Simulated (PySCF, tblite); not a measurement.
# C₆H₁₀O₂: Lewis adducts

What do calculations give for the Lewis adducts of C₆H₁₀O₂ (`C=C(CCC)C(=O)O`)?

Computed with tblite 0.8.0 and PySCF 2.14.0 and routines of our own; the level stands in each step. Atoms count from 0.

## 1. The system as given

18 atoms, charge 0, multiplicity 1; geometry from: start built from the parent or by distance geometry.

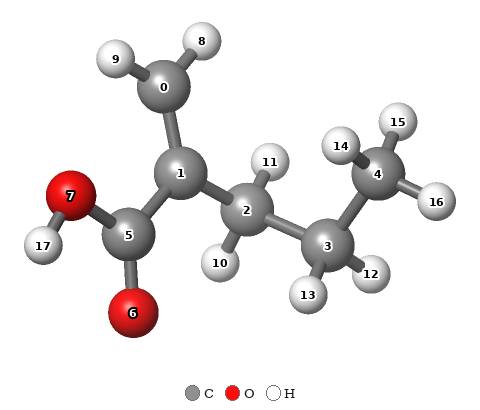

The starting geometry (carbon grey, oxygen red, hydrogen white).

## 2. Optimising the geometry with GFN2-xTB

The job: settings as JSON, then the geometry in Å.

```
{"job": {"kind": "relax", "xc": "GFN2-xTB", "basis": "xTB"}, "charge": 0, "multiplicity": 1}
C      1.374800    -0.060500     1.382600
C      0.935100    -0.272400     0.105400
C     -0.255700    -1.121100    -0.179000
C     -1.476300    -0.292400    -0.712000
C     -2.026900     0.667500     0.348200
C      1.689800     0.234600    -1.048000
O      1.449800     0.001700    -2.217800
O      2.741100     1.042900    -0.701400
H      0.821100    -0.455000     2.237600
H      2.237600     0.527300     1.614400
H     -0.014700    -1.873300    -0.939400
H     -0.588500    -1.687100     0.706500
H     -2.282000    -1.006800    -0.948000
H     -1.204100     0.237000    -1.613700
H     -1.306600     1.474200     0.570900
H     -2.295300     0.158800     1.286900
H     -2.924500     1.161800    -0.047900
H      3.107700     1.275400    -1.575400
```

Started as:

```bash
OMP_NUM_THREADS=1 python redox_run.py task.json out
```

One launch serves the whole session: the jobs run in the order shown.

Standard output:

```text
step      E/eV     max force
  0    -709.06566    2.141
  1    -709.15206    1.393
  2    -709.18474    0.405
  3    -709.19759    0.340
  4    -709.20765    0.451
  5    -709.21276    0.346
  6    -709.21821    0.276
  7    -709.22168    0.101
  8    -709.22248    0.086
  9    -709.22375    0.106
 10    -709.22440    0.072
 11    -709.22491    0.054
 12    -709.22534    0.053
 13    -709.22595    0.079
 14    -709.22666    0.091
 15    -709.22733    0.068
 16    -709.22781    0.060
 17    -709.22823    0.053
 18    -709.22874    0.050
 19    -709.22932    0.064
 20    -709.22983    0.053
 21    -709.23017    0.051
 22    -709.23042    0.055
 23    -709.23064    0.044
 24    -709.23086    0.031
 25    -709.23109    0.038
 26    -709.23135    0.057
 27    -709.23168    0.064
 28    -709.23201    0.046
 29    -709.23227    0.036
 30    -709.23246    0.035
 31    -709.23264    0.036
 32    -709.23282    0.036
 33    -709.23298    0.026
 34    -709.23310    0.026
 35    -709.23319    0.023
 36    -709.23329    0.022
 37    -709.23338    0.021
 38    -709.23347    0.019
 39    -709.23355    0.018
 40    -709.23362    0.020
 41    -709.23367    0.016
 42    -709.23371    0.014
 43    -709.23374    0.015
 44    -709.23379    0.024
 45    -709.23385    0.027
 46    -709.23392    0.021
 47    -709.23398    0.023
 48    -709.23404    0.024
 49    -709.23410    0.022
 50    -709.23418    0.027
 51    -709.23426    0.028
 52    -709.23431    0.019
 53    -709.23434    0.013
 54    -709.23437    0.013
 55    -709.23439    0.012
 56    -709.23440    0.010
 57    -709.23441    0.008
```

Step by step: (not every step is listed)

```
step  energy from step 0 (eV)  largest force (eV/Å)
   0                   0.0000                2.1411
   1                  -0.0864                1.3933
   2                  -0.1191                0.4053
   3                  -0.1319                0.3400
   4                  -0.1420                0.4507
   5                  -0.1471                0.3458
   6                  -0.1526                0.2763
   7                  -0.1560                0.1013
   8                  -0.1568                0.0858
  12                  -0.1597                0.0528
  16                  -0.1621                0.0602
  20                  -0.1642                0.0535
  24                  -0.1652                0.0313
  28                  -0.1663                0.0457
  32                  -0.1672                0.0361
  36                  -0.1676                0.0223
  40                  -0.1680                0.0202
  44                  -0.1681                0.0237
  48                  -0.1684                0.0236
  52                  -0.1687                0.0194
  53                  -0.1687                0.0133
  54                  -0.1687                0.0133
  55                  -0.1687                0.0120
  56                  -0.1687                0.0101
  57                  -0.1688                0.0081
```

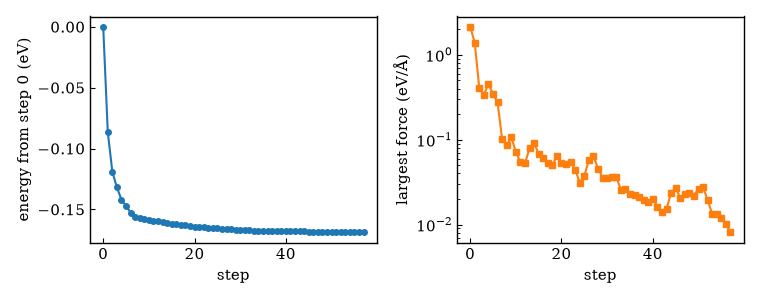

Energy and force, step by step.

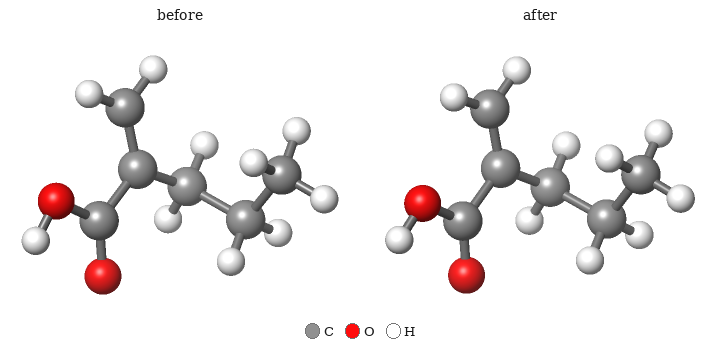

Before and after, at one scale.

Close pairs (by a distance rule), those that changed most:

```
  bond  before (Å)  after (Å)  change (Å)
 C0–C1       1.367      1.330      -0.037
 C2–C3       1.569      1.535      -0.034
 C5–O7       1.371      1.344      -0.027
C4–H14       1.104      1.088      -0.016
 C1–C5       1.469      1.484      +0.015
 C0–H8       1.092      1.077      -0.015
C4–H15       1.101      1.088      -0.013
C2–H11       1.102      1.091      -0.012
```

The next job starts from the end point, and lists it.

## 3. Harmonic vibrations with GFN2-xTB

The job: settings as JSON, then the geometry in Å.

```
{"job": {"kind": "ir", "xc": "GFN2-xTB", "basis": "xTB"}, "charge": 0, "multiplicity": 1}
C      1.313043    -0.026424     1.369372
C      0.912694    -0.310732     0.133559
C     -0.284158    -1.156106    -0.185921
C     -1.457679    -0.308984    -0.696338
C     -1.963868     0.670172     0.354658
C      1.648036     0.210993    -1.045077
O      1.406506    -0.082009    -2.190135
O      2.642238     1.058792    -0.731359
H      0.788434    -0.409175     2.228917
H      2.174202     0.590888     1.557459
H     -0.007159    -1.866848    -0.967009
H     -0.590361    -1.707564     0.704076
H     -2.267884    -0.981252    -0.984983
H     -1.140292     0.233511    -1.587838
H     -1.175817     1.359173     0.650294
H     -2.303624     0.137704     1.240772
H     -2.796741     1.249325    -0.037097
H      3.084913     1.351171    -1.543300
```

Standard output:

```text
mode    cm-1     km/mol
  1      33.4      0.65
  2      42.5      1.49
  3     105.6      0.41
  4     163.5      0.63
  5     219.8      0.93
  6     276.4      1.77
  7     332.8      2.83
  8     375.6      2.41
  9     432.9      2.38
 10     491.4     10.67
 11     564.9     23.66
 12     624.5    150.04
 13     661.9     23.05
 14     760.8     32.43
 15     779.6     38.55
 16     833.8      1.13
 17     902.1      9.35
 18     915.9      2.09
 19     925.6     31.21
 20     961.4      5.37
 21    1057.1     39.95
 22    1092.0      4.30
 23    1116.0    125.90
 24    1127.6    140.66
 25    1189.4     15.38
 26    1213.1     26.54
 27    1252.9      1.63
 28    1293.1     59.27
 29    1322.3      8.68
 30    1344.3      5.13
 31    1397.5     10.24
 32    1415.4      3.32
 33    1461.8      1.46
 34    1491.6      1.02
 35    1503.6      2.82
 36    1507.4      1.64
 37    1684.9     13.72
 38    1755.7    418.59
 39    2979.4     23.04
 40    2983.8     13.75
 41    2991.6     37.90
 42    3003.1     24.17
 43    3029.6     57.61
 44    3035.3     44.99
 45    3041.1     28.44
 46    3104.8     10.82
 47    3140.2     15.91
 48    3453.8     36.20
ZPE 391.136  H(298)-E 417.813  G(298)-E 302.735 kJ/mol  S 385.97 J/(mol K)
```

The strongest bands and the atoms that carry them (share of the mass-weighted mode):

```
cm⁻¹  km/mol                                atoms
 624   150.0                    H17 76 %, C1 11 %
1057    40.0          H11 17 %, H12 16 %, C3 10 %
1116   125.9  C3 21 %, O7 14 %, C2 13 %, H13 11 %
1128   140.7  O7 19 %, H17 18 %, C2 11 %, C3 11 %
1293    59.3           C1 35 %, C5 24 %, H11 18 %
1756   418.6                     C5 62 %, O6 35 %
3030    57.6                             H15 80 %
3035    45.0                   H14 58 %, H16 30 %
```

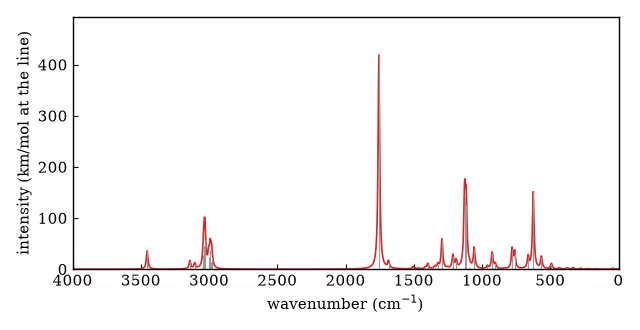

The infrared spectrum from these modes, unscaled. Lines are broadened to a width of 14 cm⁻¹ (Lorentzian).

## 4. Relaxing the molecule at PBE0-D3(BJ)/ma-def2-SVP

The job, as its differences from that of step 3:

```diff
@@ -1,2 +1,2 @@
-{"job": {"kind": "ir", "xc": "GFN2-xTB", "basis": "xTB"}, "charge": 0, "multiplicity": 1}
+{"job": {"xc": "PBE0", "basis": "ma-def2-SVP", "d3": "d3bj", "grid": 1, "kind": "geom"}, "charge": 0, "multiplicity": 1}
 C      1.313043    -0.026424     1.369372
```

Standard output:

```text
step   0  E = -384.41418047  max force = 0.013040
step   1  E = -384.41594181  max force = 0.002417
step   2  E = -384.41597993  max force = 0.001014
step   3  E = -384.41603917  max force = 0.000664
step   4  E = -384.41603753  max force = 0.000246
optimisation converged
```

Run time: 77 s. Hardware: 1 thread of Arm Neoverse V2, shared host; peak memory 0.82 GiB.

Step by step:

```
step  energy from step 0 (eV)  largest force component (eV/Å)
   0                   0.0000                          0.6705
   1                  -0.0479                          0.1243
   2                  -0.0490                          0.0521
   3                  -0.0506                          0.0341
   4                  -0.0505                          0.0126
```

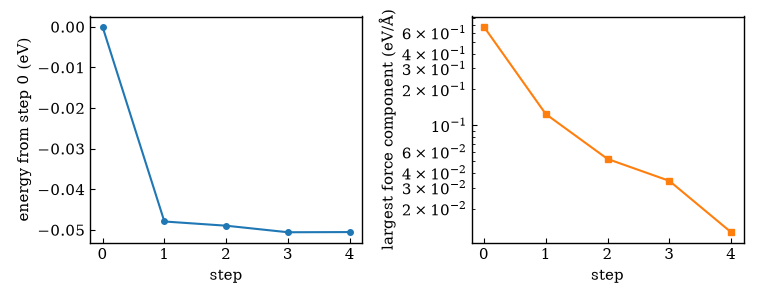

Energy and largest force along the relaxation.

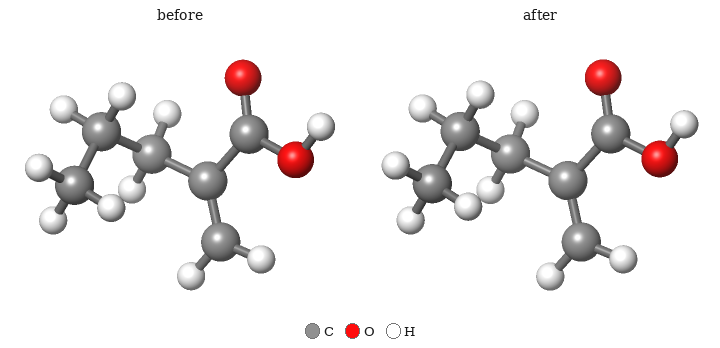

Before and after, at one scale.

Distances of close pairs at the start and the end, largest changes first:

```
  bond  before (Å)  after (Å)  change (Å)
 C0–H8       1.077      1.093      +0.016
 C0–H9       1.076      1.091      +0.015
C4–H15       1.088      1.103      +0.015
C4–H14       1.088      1.101      +0.013
C4–H16       1.087      1.101      +0.013
C3–H13       1.091      1.102      +0.011
C2–H11       1.091      1.102      +0.011
C3–H12       1.092      1.103      +0.011
```

The final coordinates are the input of the step that follows.

```
                         at the end point                value
  point group (found at 0.08 Å tolerance)                   C1
rotational constants (GHz, main isotopes)  3.116, 1.404, 1.183
                        dipole moment (D)                 1.64
```

## 5. Single point (C6H10O2): wB97X-D3(BJ)/ma-def2-SVP

Geometry: PBE0-D3(BJ)/ma-def2-SVP.

The job: settings as JSON, then the geometry in Å.

```
{"job": {"kind": "sp", "xc": "wB97X", "basis": "ma-def2-SVP", "d3": "d3bj", "grid": 2}, "charge": 0, "multiplicity": 1}
C      1.338180    -0.038115     1.384077
C      0.926935    -0.320879     0.139720
C     -0.302937    -1.120441    -0.179804
C     -1.475404    -0.274223    -0.689659
C     -2.006784     0.719383     0.330663
C      1.697134     0.170921    -1.036711
O      1.421410    -0.100858    -2.181425
O      2.748508     0.945893    -0.727205
H      0.783866    -0.407608     2.250932
H      2.232511     0.559737     1.568048
H     -0.046688    -1.868081    -0.946751
H     -0.611253    -1.669439     0.724630
H     -2.282764    -0.961699    -0.992413
H     -1.166385     0.249404    -1.608876
H     -1.237374     1.448819     0.628248
H     -2.348665     0.209591     1.246718
H     -2.861138     1.285025    -0.071108
H      3.171691     1.185623    -1.564167
```

Standard output:

```text
coarse grid: 14888 points
cycle   1  E = -384.7643338766  dE =  1.338e+00  |g| = 8.950e-01  |ddm| = 5.536e+00
cycle   2  E = -384.7096959721  dE =  5.464e-02  |g| = 1.121e+00  |ddm| = 2.710e+00
cycle   3  E = -384.9298735217  dE = -2.202e-01  |g| = 1.225e-01  |ddm| = 1.729e+00
cycle   4  E = -384.9322317360  dE = -2.358e-03  |g| = 6.337e-02  |ddm| = 2.214e-01
cycle   5  E = -384.9330034083  dE = -7.717e-04  |g| = 9.651e-03  |ddm| = 1.050e-01
cycle   6  E = -384.9330311151  dE = -2.771e-05  |g| = 3.783e-03  |ddm| = 2.805e-02
cycle   7  E = -384.9330357095  dE = -4.594e-06  |g| = 1.345e-03  |ddm| = 9.945e-03
final grid: 143384 points
cycle   8  E = -384.9984736632  dE = -2.724e-05  |g| = 6.240e-03  |ddm| = 6.369e-02
cycle   9  E = -384.9984724505  dE =  1.213e-06  |g| = 7.138e-03  |ddm| = 1.573e-02
cycle  10  E = -384.9984814451  dE = -8.995e-06  |g| = 6.201e-04  |ddm| = 8.583e-03
cycle  11  E = -384.9984815166  dE = -7.146e-08  |g| = 3.281e-04  |ddm| = 1.078e-03
cycle  12  E = -384.9984815400  dE = -2.341e-08  |g| = 7.803e-05  |ddm| = 8.052e-04
cycle  13  E = -384.9984815420  dE = -2.065e-09  |g| = 2.581e-05  |ddm| = 1.874e-04
converged SCF energy = -384.9984815420
```

It took 15 s on 1 thread of Arm Neoverse V2, shared host; peak memory 0.95 GiB.

## 6. Geometry optimisation with GFN2-xTB

This step treats C₆H₁₁O₂−, `CCC/C(C)=C(\[O-])O`.

The job: settings as JSON, then the geometry in Å.

```
{"job": {"kind": "relax", "xc": "GFN2-xTB", "basis": "xTB"}, "charge": -1, "multiplicity": 1}
C      1.354400    -0.044200     1.378800
C      0.916200    -0.312200     0.116700
C     -0.285500    -1.128100    -0.176600
C     -1.477900    -0.259600    -0.710300
C     -2.010000     0.715500     0.342000
C      1.686100     0.169200    -1.045500
O      1.421800    -0.095000    -2.192400
O      2.760000     0.954900    -0.722200
H      0.792900    -0.414400     2.249700
H      2.223200     0.557100     1.573400
H     -0.053600    -1.872000    -0.953600
H     -0.619700    -1.676200     0.724500
H     -2.293900    -0.959400    -0.975800
H     -1.159000     0.247500    -1.617800
H     -1.244800     1.465700     0.628800
H     -2.355000     0.211500     1.267700
H     -2.859900     1.291200    -0.068100
H      3.168200     1.174200    -1.567700
H      0.735700     0.889300     1.316700
```

Standard output:

```text
step      E/eV     max force
  0    -726.19100   10.809
  1    -727.16377    9.333
  2    -727.93394    2.633
  3    -728.28470    2.305
  4    -728.51711    1.134
  5    -728.60516    0.835
  6    -728.64649    0.559
  7    -728.66537    0.492
  8    -728.68340    0.359
  9    -728.70047    0.402
 10    -728.71611    0.340
 11    -728.72793    0.352
 12    -728.73582    0.217
 13    -728.74151    0.169
 14    -728.74539    0.161
 15    -728.74870    0.149
 16    -728.75244    0.178
 17    -728.75652    0.182
 18    -728.75988    0.116
 19    -728.76180    0.098
 20    -728.76311    0.088
 21    -728.76448    0.090
 22    -728.76595    0.097
 23    -728.76729    0.107
 24    -728.76823    0.080
 25    -728.76885    0.048
 26    -728.76933    0.049
 27    -728.76975    0.040
 28    -728.77007    0.034
 29    -728.77031    0.033
 30    -728.77050    0.034
 31    -728.77072    0.035
 32    -728.77100    0.039
 33    -728.77135    0.049
 34    -728.77177    0.053
 35    -728.77227    0.048
 36    -728.77277    0.044
 37    -728.77317    0.036
 38    -728.77347    0.041
 39    -728.77371    0.033
 40    -728.77394    0.033
 41    -728.77413    0.027
 42    -728.77426    0.023
 43    -728.77434    0.020
 44    -728.77440    0.020
 45    -728.77446    0.019
 46    -728.77451    0.019
 47    -728.77456    0.018
 48    -728.77461    0.016
 49    -728.77467    0.017
 50    -728.77474    0.024
 51    -728.77481    0.030
 52    -728.77491    0.031
 53    -728.77506    0.027
 54    -728.77524    0.030
 55    -728.77546    0.042
 56    -728.77568    0.049
 57    -728.77592    0.044
 58    -728.77616    0.031
 59    -728.77639    0.027
 60    -728.77658    0.032
 61    -728.77676    0.036
 62    -728.77697    0.040
 63    -728.77723    0.043
 64    -728.77754    0.036
 65    -728.77779    0.045
 66    -728.77787    0.094
 67    -728.77832    0.047
 68    -728.77862    0.034
 69    -728.77905    0.035
 70    -728.77948    0.051
 71    -728.77996    0.061
 72    -728.78036    0.050
 73    -728.78067    0.038
 74    -728.78094    0.029
 75    -728.78124    0.036
 76    -728.78143    0.032
 77    -728.78158    0.023
 78    -728.78169    0.025
 79    -728.78180    0.028
 80    -728.78192    0.027
 81    -728.78202    0.032
 82    -728.78215    0.026
 83    -728.78229    0.025
 84    -728.78242    0.027
 85    -728.78255    0.023
 86    -728.78268    0.022
 87    -728.78277    0.018
 88    -728.78283    0.020
 89    -728.78289    0.023
 90    -728.78295    0.021
 91    -728.78310    0.018
 92    -728.78318    0.023
 93    -728.78334    0.025
 94    -728.78350    0.031
 95    -728.78371    0.036
 96    -728.78398    0.039
 97    -728.78430    0.041
 98    -728.78460    0.038
 99    -728.78479    0.028
100    -728.78487    0.016
101    -728.78492    0.016
102    -728.78494    0.016
103    -728.78499    0.017
104    -728.78504    0.020
105    -728.78510    0.020
106    -728.78515    0.020
107    -728.78526    0.020
108    -728.78538    0.023
109    -728.78554    0.022
110    -728.78571    0.026
111    -728.78585    0.025
112    -728.78592    0.051
113    -728.78598    0.047
114    -728.78610    0.016
115    -728.78619    0.017
116    -728.78631    0.020
117    -728.78638    0.023
118    -728.78645    0.016
119    -728.78651    0.017
120    -728.78659    0.019
121    -728.78667    0.022
122    -728.78678    0.026
123    -728.78694    0.033
124    -728.78717    0.036
125    -728.78741    0.028
126    -728.78760    0.043
127    -728.78769    0.029
128    -728.78783    0.030
129    -728.78795    0.037
130    -728.78812    0.035
131    -728.78829    0.033
132    -728.78846    0.026
133    -728.78855    0.024
134    -728.78862    0.024
135    -728.78872    0.024
136    -728.78887    0.033
137    -728.78903    0.032
138    -728.78922    0.024
139    -728.78944    0.024
140    -728.78969    0.029
141    -728.78991    0.035
142    -728.79006    0.047
143    -728.79022    0.027
144    -728.79034    0.020
145    -728.79040    0.019
146    -728.79044    0.012
147    -728.79046    0.009
```

The steps of the relaxation: (not every step is listed)

```
step  energy from step 0 (eV)  largest force (eV/Å)
   0                   0.0000               10.8091
   1                  -0.9728                9.3330
   2                  -1.7429                2.6328
   3                  -2.0937                2.3052
   4                  -2.3261                1.1337
   5                  -2.4142                0.8348
   6                  -2.4555                0.5594
   7                  -2.4744                0.4920
   8                  -2.4924                0.3586
  21                  -2.5735                0.0900
  34                  -2.5808                0.0529
  47                  -2.5836                0.0181
  60                  -2.5856                0.0322
  73                  -2.5897                0.0384
  86                  -2.5917                0.0225
  99                  -2.5938                0.0275
 112                  -2.5949                0.0506
 125                  -2.5964                0.0284
 138                  -2.5982                0.0244
 142                  -2.5991                0.0471
 143                  -2.5992                0.0270
 144                  -2.5993                0.0202
 145                  -2.5994                0.0187
 146                  -2.5994                0.0120
 147                  -2.5995                0.0091
```

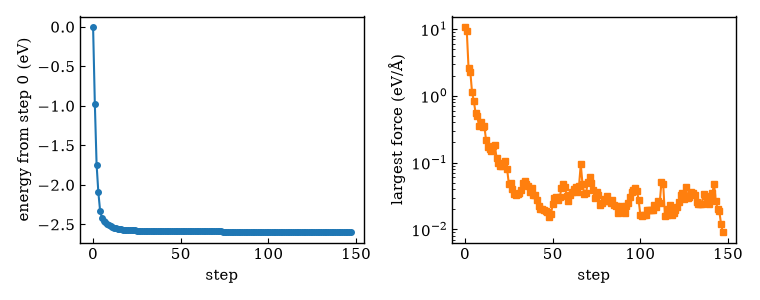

Energy and force, step by step.

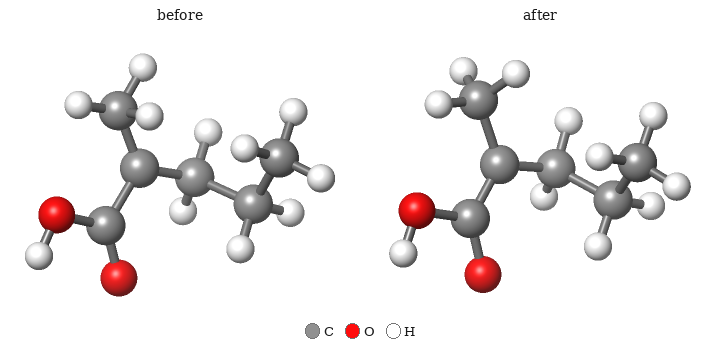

Before and after, at one scale.

Distances of close pairs at the start and the end, largest changes first:

```
  bond  before (Å)  after (Å)  change (Å)
 C0–C1       1.363      1.503      +0.140
 C1–C5       1.475      1.359      -0.116
 C5–O7       1.369      1.441      +0.072
 C5–O6       1.206      1.256      +0.050
 C2–C3       1.569      1.537      -0.032
 C1–C2       1.482      1.509      +0.027
C0–H18       1.122      1.099      -0.023
C4–H14       1.109      1.087      -0.023
```

The next job starts from the end point, and lists it.

## 7. Vibrational analysis with GFN2-xTB

The job: settings as JSON, then the geometry in Å.

```
{"job": {"kind": "ir", "xc": "GFN2-xTB", "basis": "xTB"}, "charge": -1, "multiplicity": 1}
C      1.318655     0.048658     1.503909
C      0.886635    -0.243549     0.094666
C     -0.342771    -1.096840    -0.095284
C     -1.512486    -0.331786    -0.734404
C     -1.995167     0.812721     0.145481
C      1.557884     0.205711    -0.998157
O      1.307790     0.023607    -2.215955
O      2.723730     1.011038    -0.733693
H      1.579226    -0.869095     2.052982
H      2.193979     0.693060     1.491236
H     -0.117256    -1.943484    -0.757661
H     -0.659161    -1.503588     0.872867
H     -2.345745    -1.016680    -0.940560
H     -1.147802     0.063650    -1.682606
H     -1.160533     1.478957     0.346728
H     -2.374203     0.434350     1.095954
H     -2.790272     1.380593    -0.340814
H      3.044848     1.217130    -1.620172
H      0.531634     0.550530     2.083755
```

Standard output:

```text
mode    cm-1     km/mol
  1      40.8      2.53
  2      89.5      0.71
  3     120.0      0.37
  4     138.2      2.45
  5     172.3      2.03
  6     221.3      2.74
  7     243.5      5.49
  8     295.0      4.60
  9     335.4      5.67
 10     409.5     84.28
 11     428.3      8.10
 12     507.3     15.12
 13     549.8      2.62
 14     625.6    110.38
 15     723.5     12.21
 16     815.5     46.66
 17     874.7     50.06
 18     914.0     23.64
 19     947.5     62.81
 20    1009.9    181.12
 21    1050.3      1.41
 22    1071.9      6.25
 23    1086.1     54.49
 24    1107.2     31.85
 25    1141.1      3.73
 26    1212.1      1.14
 27    1251.1      1.19
 28    1275.3      2.14
 29    1326.1     40.65
 30    1342.3     16.00
 31    1374.9    118.36
 32    1392.5      5.44
 33    1397.9     81.51
 34    1476.6      9.04
 35    1490.9      1.79
 36    1503.6      0.25
 37    1507.5      2.21
 38    1515.2      0.53
 39    1530.4     33.32
 40    1754.0    560.51
 41    2816.2    168.38
 42    2867.4     37.90
 43    2869.8    191.82
 44    2885.1    160.78
 45    2906.5    177.73
 46    2973.6     94.45
 47    2985.8     67.77
 48    3007.4     53.75
 49    3038.3     54.81
 50    3043.2     15.10
 51    3530.2      6.08
ZPE 413.860  H(298)-E 442.564  G(298)-E 323.683 kJ/mol  S 398.73 J/(mol K)
```

The strongest bands and the atoms that carry them (share of the mass-weighted mode):

```
cm⁻¹  km/mol                                atoms
 626   110.4                              C5 74 %
1010   181.1  H9 23 %, C0 14 %, H18 14 %, C5 13 %
1375   118.4            C1 31 %, O6 19 %, C5 17 %
1754   560.5                     C5 59 %, C1 26 %
2816   168.4                    H8 67 %, H18 25 %
2870   191.8          H18 59 %, H8 22 %, H10 13 %
2885   160.8                             H12 85 %
2906   177.7                             H11 81 %
```

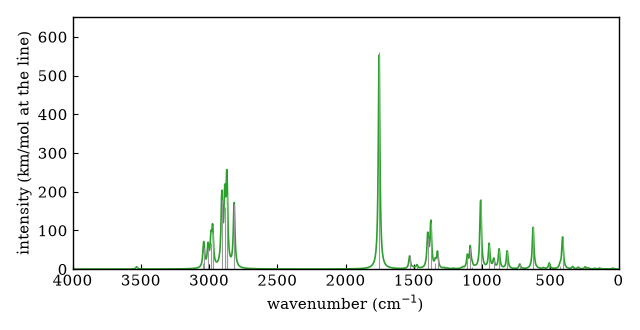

The infrared spectrum from these modes, unscaled. Lines are broadened to a width of 14 cm⁻¹ (Lorentzian).

[end of part 1 of 4]
